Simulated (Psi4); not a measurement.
**Run report: GeHOF, excited-state calculation**

System: GeHOF, SMILES [OH][Ge][F].
Method: TDA (B3LYP)/def2-TZVPD, RKS (Psi4 1.11).

The geometry comes from this level: PBE0-D4/def2-TZVP.

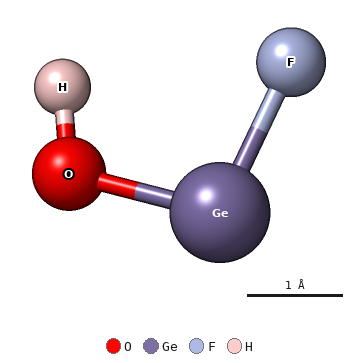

Fig. 1: The structure as given in the input (ball-and-stick view, seen at a tilt). Sticks mark near contacts. Bond lengths as drawn: F–Ge 1.77 Å, Ge–O 1.77 Å and H–O 0.96 Å.

The input (calc.in):
```python
memory 1.6 GB

molecule {
  O     -0.819700     0.539200    -0.381100
  Ge    -0.389900    -0.693000     0.815800
  F      1.336900    -0.758800     0.447800
  H     -0.071800     0.852400    -0.902700
  units angstrom
  symmetry c1
}

set basis def2-TZVPD
set reference rks
set puream true
set scf_type pk
set dft_radial_points 99
set dft_spherical_points 590
set save_jk true

from psi4.driver.procrouting.response.scf_response import tdscf_excitations
E, wfn = energy("b3lyp", return_wfn=True)
states = tdscf_excitations(wfn, states=2, tda=True)
print_variables()
```

Launched with:
```bash
psi4 -n 1 calc.in calc.out
```

The program's output:
```
Psi4 1.11 release

   => Loading Basis Set <=

    Name: DEF2-TZVPD
    Role: ORBITAL
    Keyword: BASIS

         ---------------------------------------------------------
                                   SCF
                              RKS Reference
                        1 Threads,   1525 MiB Core
         ---------------------------------------------------------

  ==> Geometry <==

    Molecular point group: c1
    Full point group: C1

    Geometry (in Angstrom), charge = 0, multiplicity = 1:

       Center              X                  Y                   Z               Mass
    ------------   -----------------  -----------------  -----------------  -----------------
         O           -0.668626994219     1.050104757049    -0.943378487317    15.994914619570
         GE          -0.238826994219    -0.182095242951     0.253521512683    73.921177761000
         F            1.487973005781    -0.247895242951    -0.114478487317    18.998403162730
         H            0.079273005781     1.363304757049    -1.464978487317     1.007825032230

  Running in c1 symmetry.

  Rotational constants: A =      0.47511  B =      0.26980  C =      0.17208 [cm^-1]
  Rotational constants: A =  14243.35555  B =   8088.26802  C =   5158.78646 [MHz]
  Nuclear repulsion =  190.671197254104499

  Charge       = 0
  Multiplicity = 1
  Electrons    = 50
  Nalpha       = 25
  Nbeta        = 25

  ==> Algorithm <==

  SCF Algorithm Type is PK.
  DIIS enabled.
  MOM disabled.
  Fractional occupation disabled.
  Guess Type is SAD.
  Energy threshold   = 1.00e-06
  Density threshold  = 1.00e-06
  Integral threshold = 1.00e-12

  ==> Primary Basis <==

  Basis Set: DEF2-TZVPD
    Blend: DEF2-TZVPD
    Number of shells: 51
    Number of basis functions: 143
    Number of Cartesian functions: 163
    Spherical Harmonics?: true
    Max angular momentum: 3

  ==> DFT Potential <==

   => LibXC <=

    Version 7.1.2

   => Composite Functional: B3LYP <=

    B3LYP Hyb-GGA Exchange-Correlation Functional

    Deriv               =              1
    GGA                 =           TRUE
    Meta                =          FALSE

    Exchange Hybrid     =           TRUE
    MP2 Hybrid          =          FALSE

   => Exchange Functionals <=

    0.0800   Slater exchange
    0.7200         Becke 88

   => Exact (HF) Exchange <=

    0.2000               HF

   => Correlation Functionals <=

    0.1900   Vosko, Wilk & Nusair (VWN5_RPA)
    0.8100   Lee, Yang & Parr

   => LibXC Density Thresholds  <==

    XC_HYB_GGA_XC_B3LYP:  1.00E-15

   => Molecular Quadrature <=

    Radial Scheme          =       TREUTLER
    Pruning Scheme         =           NONE
    Nuclear Scheme         =       TREUTLER

    Blocking Scheme        =         OCTREE
    BS radius alpha        =              1
    Pruning alpha          =              1
    Radial Points          =             99
    Spherical Points       =            590
    Total Points           =         225953
    Total Blocks           =           1702
    Max Points             =            256
    Max Functions          =            140
    Weights Tolerance      =       1.00E-15

  ==> Integral Setup <==

  Using in-core PK algorithm.
   Calculation information:
      Number of atoms:                   4
      Number of AO shells:              51
      Number of primitives:             93
      Number of atomic orbitals:       163
      Number of basis functions:       143

      Integral cutoff                 1.00e-12
      Number of threads:                 1

  Performing in-core PK
  Using 106017912 doubles for integral storage.
  We computed 821216 shell quartets total.
  Whereas there are 879801 unique shell quartets.

  ==> DiskJK: Disk-Based J/K Matrices <==

    J tasked:                  Yes
    K tasked:                  Yes
    wK tasked:                  No
    Memory [MiB]:             1029
    Schwarz Cutoff:          1E-12

  Cached 14.3% of DFT collocation blocks in 0.109 [GiB].

  Minimum eigenvalue in the overlap matrix is 5.9827820823E-04.
  Reciprocal condition number of the overlap matrix is 8.2538639656E-05.
    Using symmetric orthogonalization.

  ==> Pre-Iterations <==

  SCF Guess: Superposition of Atomic Densities via on-the-fly atomic UHF (no occupation information).

   -------------------------
    Irrep   Nso     Nmo
   -------------------------
     A        143     143
   -------------------------
    Total     143     143
   -------------------------

  ==> Iterations <==

                        Total Energy        Delta E     RMS |[F,P]|

   @RKS iter SAD: -2249.13720937586413   -2.24914e+03   0.00000e+00
   @RKS iter   1: -2251.49963910738688   -2.36243e+00   2.09207e-02 DIIS/ADIIS
   @RKS iter   2: -2249.23786489941722    2.26177e+00   3.68472e-02 DIIS/ADIIS
   @RKS iter   3: -2252.85999830882292   -3.62213e+00   2.27266e-03 DIIS/ADIIS
   @RKS iter   4: -2252.84915475761090    1.08436e-02   1.94140e-03 DIIS/ADIIS
   @RKS iter   5: -2252.87571317818765   -2.65584e-02   1.71994e-04 DIIS/ADIIS
   @RKS iter   6: -2252.87580601447280   -9.28363e-05   1.10086e-04 DIIS/ADIIS
   @RKS iter   7: -2252.87588254960929   -7.65351e-05   2.25344e-05 DIIS
   @RKS iter   8: -2252.87588638190618   -3.83230e-06   1.70789e-06 DIIS
   @RKS iter   9: -2252.87588639944533   -1.75392e-08   2.28255e-07 DIIS
  Energy and wave function converged.

  ==> Post-Iterations <==

   Electrons on quadrature grid:
      Ntotal   =   49.9999951973 ; deviation = -4.803e-06

    Orbital Energies [Eh]
    ---------------------

    Doubly Occupied:

       1A   -398.780319     2A    -49.817870     3A    -44.340514
       4A    -44.338614     5A    -44.337286     6A    -24.653811
       7A    -19.146469     8A     -6.253507     9A     -4.428902
      10A     -4.424192    11A     -4.419621    12A     -1.259298
      13A     -1.251725    14A     -1.249530    15A     -1.245724
      16A     -1.241794    17A     -1.139850    18A     -1.001032
      19A     -0.562324    20A     -0.486244    21A     -0.420776
      22A     -0.416252    23A     -0.370961    24A     -0.350822
      25A     -0.304947

    Virtual:

      26A     -0.088007    27A     -0.011818    28A     -0.003129
      29A      0.028736    30A      0.057741    31A      0.073510
      32A      0.074726    33A      0.096576    34A      0.102668
      35A      0.108606    36A      0.127574    37A      0.136566
      38A      0.152046    39A      0.164022    40A      0.170657
      41A      0.201770    42A      0.214996    43A      0.229068
      44A      0.260066    45A      0.299795    46A      0.320461
      47A      0.321992    48A      0.354308    49A      0.367889
      50A      0.374308    51A      0.386867    52A      0.395257
      53A      0.400828    54A      0.434413    55A      0.434619
      56A      0.501373    57A      0.513244    58A      0.524665
      59A      0.552675    60A      0.564271    61A      0.619791
      62A      0.630640    63A      0.646842    64A      0.671508
      65A      0.700723    66A      0.708610    67A      0.742550
      68A      0.807633    69A      0.818266    70A      0.909890
      71A      0.945125    72A      0.990509    73A      1.021979
      74A      1.032468    75A      1.057291    76A      1.065491
      77A      1.107729    78A      1.134672    79A      1.161348
      80A      1.189730    81A      1.222190    82A      1.251931
      83A      1.298543    84A      1.327443    85A      1.433502
      86A      1.467219    87A      1.569953    88A      1.702226
      89A      1.808508    90A      1.914339    91A      2.056149
      92A      2.135577    93A      2.258526    94A      2.294236
      95A      2.334743    96A      2.379191    97A      2.446079
      98A      2.497153    99A      2.563805   100A      2.676644
     101A      2.723492   102A      2.732570   103A      2.758310
     104A      2.822029   105A      2.851147   106A      2.872009
     107A      3.028686   108A      3.361910   109A      3.381544
     110A      3.472996   111A      3.747521   112A      3.791886
     113A      3.858700   114A      4.113737   115A      4.194633
     116A      4.902018   117A      5.114690   118A      5.187767
     119A      5.237551   120A      5.275748   121A      5.403590
     122A      5.458333   123A      5.799557   124A      6.211839
     125A      6.423680   126A      6.520593   127A      6.520770
     128A      6.881793   129A      6.882820   130A      6.887511
     131A      6.896200   132A      6.908457   133A      6.982269
     134A      7.019520   135A      7.076052   136A      7.113456
     137A      8.456849   138A      8.486318   139A      8.545638
     140A      8.596185   141A      8.941594   142A     43.669731
     143A     56.987742

    Final Occupation by Irrep:
              A
    DOCC [    25 ]
    NA   [    25 ]
    NB   [    25 ]

  @RKS Final Energy: -2252.87588639944533

   => Energetics <=

    Nuclear Repulsion Energy =            190.6711972541044986
    One-Electron Energy =               -3518.6261368557752576
    Two-Electron Energy =                1154.4369496906035693
    DFT Exchange-Correlation Energy =     -79.3578964883781737
    Empirical Dispersion Energy =           0.0000000000000000
    VV10 Nonlocal Energy =                  0.0000000000000000
    Total Energy =                      -2252.8758863994453350

Computation Completed

Properties will be evaluated at   0.000000,   0.000000,   0.000000 [a0]

Properties computed using the SCF density matrix

 Multipole Moments:

 ------------------------------------------------------------------------------------
     Multipole            Electronic (a.u.)      Nuclear  (a.u.)        Total (a.u.)
 ------------------------------------------------------------------------------------

 L = 1.  Multiply by 2.5417464519 to convert [e a0] to [Debye]
 Dipole X            :         -1.1693442            0.9062187           -0.2631255
 Dipole Y            :         -3.2933421            3.2239443           -0.0693978
 Dipole Z            :          3.7866498           -3.6464616            0.1401882
 Magnitude           :                                                    0.3061108

 ------------------------------------------------------------------------------------

	total time  =         20 seconds =       0.33 minutes

******************************************************************************************
**********                               WARNING                                **********
**********       The names of excited state variables changed between 1.5       **********
**********     and 1.6. For a quick solution, remove the symmetry specifier     **********
**********   from the variable name. For full details, see 'Notes on Psivars'   **********
**********                        in the documentation.                         **********
******************************************************************************************

         ---------------------------------------------------------
                         TDSCF excitation energies
         ---------------------------------------------------------

  ==> Options <==

     Residual threshold  : 1.0000e-04
     Initial guess       : denominators
     Reference           : RHF
     Solver type         : TDA (Davidson)

  ==> Requested Excitations <==

      2 singlet states with A symmetry

  ==> Seeking the lowest 2 singlet states with A symmetry

                         Generalized Davidson Solver

  ==> Options <==

    Max number of iterations        = 60
    Eigenvector tolerance           = 1.0000e-04
    Max number of expansion vectors = 400

  => Iterations <=
                           Max[D[value]]     Max[|R|]   # vectors
  DavidsonSolver iter   1:   2.52865e-01  9.61115e-02      8
  DavidsonSolver iter   2:   9.54934e-03  1.25564e-02     10
  DavidsonSolver iter   3:   1.44342e-04  2.15802e-03     12
  DavidsonSolver iter   4:   4.58823e-06  4.83149e-04     14
  DavidsonSolver iter   5:   1.60678e-07  1.12965e-04     16
  DavidsonSolver iter   6:   3.15387e-08  1.71527e-04     17
  DavidsonSolver iter   7:   1.90036e-03  1.52126e-02     18
  DavidsonSolver iter   8:   1.95680e-04  2.73182e-03     19
  DavidsonSolver iter   9:   4.45327e-06  8.40927e-04     20
  DavidsonSolver iter  10:   4.57837e-07  1.89404e-04     21
  DavidsonSolver iter  11:   2.24332e-08  4.89460e-05     22      Converged

******************************************************************************************
**********                               WARNING                                **********
**********  Length-gauge rotatory strengths are **NOT** gauge-origin invariant  **********
******************************************************************************************

                                    Excitation Energy         Total Energy        Oscillator Strength             Rotatory Strength
     #   Sym: GS->ES (Trans)        au              eV              au          au (length)    au (velocity)    au (length)    au (velocity)
    ---- -------------------- --------------- --------------- --------------- --------------- --------------- --------------- ---------------
     1        A->A (1 A)       0.19657         5.34899        -2252.67931      0.0953          0.0004          0.0000          0.0000
     2        A->A (1 A)       0.24107         6.55972        -2252.63482      0.0083          0.0030         -0.0001          0.0001

Contributing excitations
Only contributions with abs(coeff) > 1.00e-01 will be printed:

Excited State    1 (1 A):   0.19657 au   231.79 nm f = 0.0953
  Sums of squares: Xssq =  1.000000e+00
     23a  ->  26a    -0.311414 ( 9.698%)
     25a  ->  26a     0.937891 (87.964%)

Excited State    2 (1 A):   0.24107 au   189.01 nm f = 0.0083
  Sums of squares: Xssq =  1.000000e+00
     24a  ->  26a    -0.914618 (83.653%)
     25a  ->  27a     0.260032 ( 6.762%)
     25a  ->  28a     0.194275 ( 3.774%)

******************************************************************************************
**********                               WARNING                                **********
**********       The names of excited state variables changed between 1.5       **********
**********     and 1.6. For a quick solution, remove the symmetry specifier     **********
**********   from the variable name. For full details, see 'Notes on Psivars'   **********
**********                        in the documentation.                         **********
******************************************************************************************

  Variable Map:
  ----------------------------------------------------------------------------
  "CURRENT ENERGY"              =>   -2252.875886399445
  "CURRENT REFERENCE ENERGY"    =>   -2252.875886399445
  "DD SOLVATION ENERGY"         =>       0.000000000000
  "DFT FUNCTIONAL TOTAL ENERGY" =>   -2252.875886399445
  "DFT TOTAL ENERGY"            =>   -2252.875886399445
  "DFT VV10 ENERGY"             =>       0.000000000000
  "DFT XC ENERGY"               =>     -79.357896488378
  "GRID ELECTRONS ALPHA"        =>      24.999997598636
  "GRID ELECTRONS BETA"         =>      24.999997598636
  "GRID ELECTRONS TOTAL"        =>      49.999995197273
  "NUCLEAR REPULSION ENERGY"    =>     190.671197254104
  "ONE-ELECTRON ENERGY"         =>   -3518.626136855775
  "PCM POLARIZATION ENERGY"     =>       0.000000000000
  "PE ENERGY"                   =>       0.000000000000
  "SCF ITERATION ENERGY"        =>   -2252.875886399445
  "SCF ITERATIONS"              =>       9.000000000000
  "SCF TOTAL ENERGY"            =>   -2252.875886399445
  "TWO-ELECTRON ENERGY"         =>    1154.436949690604
  "XC GRID RADIAL POINTS"       =>      99.000000000000
  "XC GRID SPHERICAL POINTS"    =>     590.000000000000
  "XC GRID TOTAL POINTS"        =>  225953.000000000000

  Array Variable Map:
  ----------------------------------------------------------------------------
  "CURRENT DIPOLE"              =>      -0.263125520554 ... 0.140188193550 1 by 3
  "SCF DIPOLE"                  =>      -0.263125520554 ... 0.140188193550 1 by 3
  "SCF TOTAL ENERGIES"          =>   -2249.137209375864 ... -2252.875886399445 1 by 10

    Psi4 run time: 0:00:55.64
```

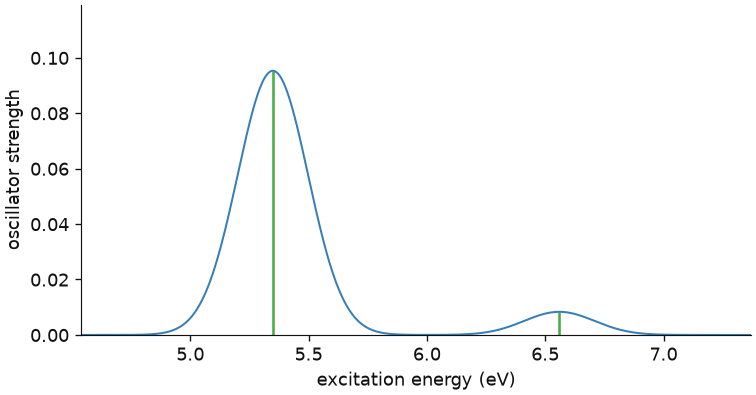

Fig. 2: Computed excitations as sticks (degenerate states added up, dark ones marked on the axis), with a Gaussian envelope of 0.35 eV full width at half maximum, scaled to the tallest. Of the 2 states the lowest lies at 5.35 eV (f = 0.095); the strongest line is at 5.35 eV, or 232 nm (f = 0.095).

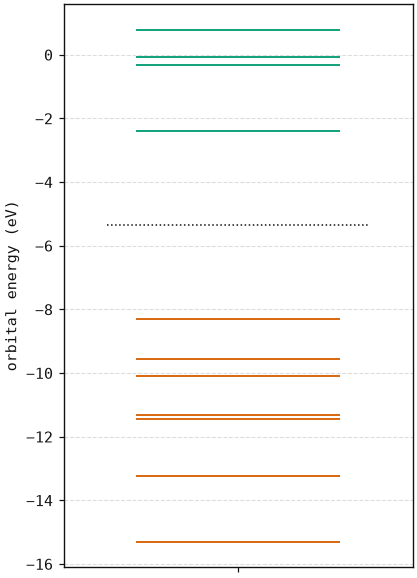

Fig. 3: Orbital energies near the frontier; the dotted line parts filled from empty levels, and levels within 0.02 eV of each other stand side by side. Highest filled −8.30 eV, lowest empty −2.39 eV, 5.91 eV apart.

Results in brief:

| quantity | value |
| --- | --- |
| outcome | converged |
| total energy | −2252.875886 hartree |
| basis functions | 143 |
| HOMO | −8.30 eV |
| LUMO | −2.39 eV |
| dipole moment | 0.78 D |
| lowest excitation | 5.35 eV |
| hardware | 1 thread of Intel Xeon @ 2.60GHz (Ice Lake), 24 GiB of memory available, shared host |
| wall time | 57 s |
| peak memory | 1.2 GiB |
